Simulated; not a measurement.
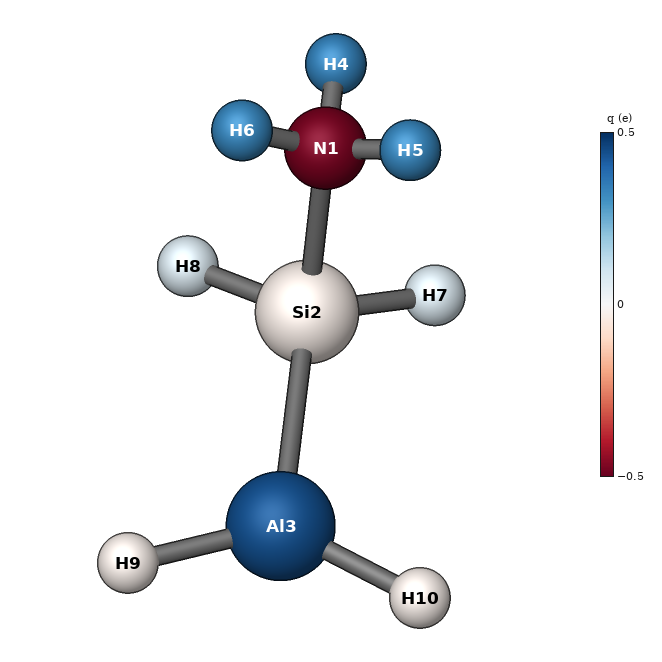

Atoms are coloured by their Mulliken charges. The species has charge +1 and is a spin singlet. The computed structure is the end point of a PBE0-D4/def2-TZVP optimisation. No frequency run is at hand to confirm it as a minimum. Level of theory: RKS PBE0-D4/def2-TZVP.

> Which atom carries the highest charge (most positive or least negative)?

Al3 (0.43 e).

> And the lowest?

N1 (−0.47 e).

Give the Mulliken charges atom by atom.

```
atom  value (e)
  N1      −0.47
 Si2      −0.03
 Al3       0.43
  H4       0.33
  H5       0.32
  H6       0.32
  H7       0.07
  H8       0.07
  H9      −0.03
 H10      −0.03
```

Mulliken values depend strongly on the basis set and can even reverse the polarity of a bond.

Cost: the PBE0-D4/def2-TZVP relaxation behind this (10 atoms in its input) needed 21 s (wall time) on 2 threads of Arm Neoverse V2. The host was shared, so the time is rough. The program was a development build.
